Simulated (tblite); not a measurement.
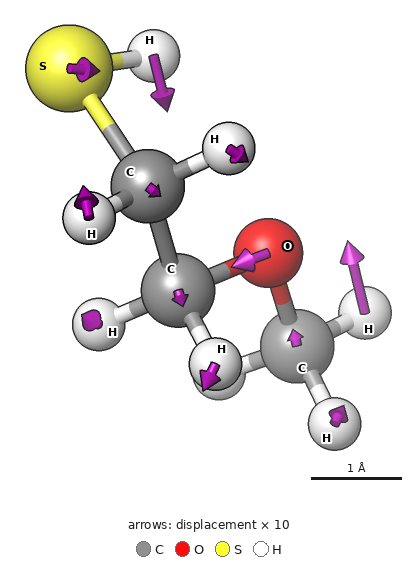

This is a relaxation of C3H8OS. The starting structure is drawn; purple arrows show the displacements, magnified 10 times. The two geometries are superimposed by the best rigid fit.

Style: ball-and-stick. Shown from a free direction.

Method: tblite 0.8.0, GFN2-xTB geometry optimisation, gas phase. 

> Which element moves most?

Hydrogen: up to 0.091 Å, against 0.049 Å for oxygen.

> What did the optimiser do to the structure, and how much energy did it gain?

The largest move after the best rigid fit is that of an H atom, 0.091 Å. By element the largest moves are H 0.091 Å, O 0.049 Å, S 0.043 Å, C 0.021 Å. Among the contacts that change: C–O 1.450 → 1.409 Å, H–S 1.346 → 1.328 Å, C–H 1.106 → 1.088 Å, C–S 1.816 → 1.825 Å. Among the angles between lasting bonds that change: O–C–H 108.1° → 110.2°, C–C–H 112.1° → 110.1°. The energy falls by 1.15 kcal/mol in 39 geometry steps. The run took 0.11 s on 1 thread of Intel(R) Xeon(R) Gold 6455B (shared host).
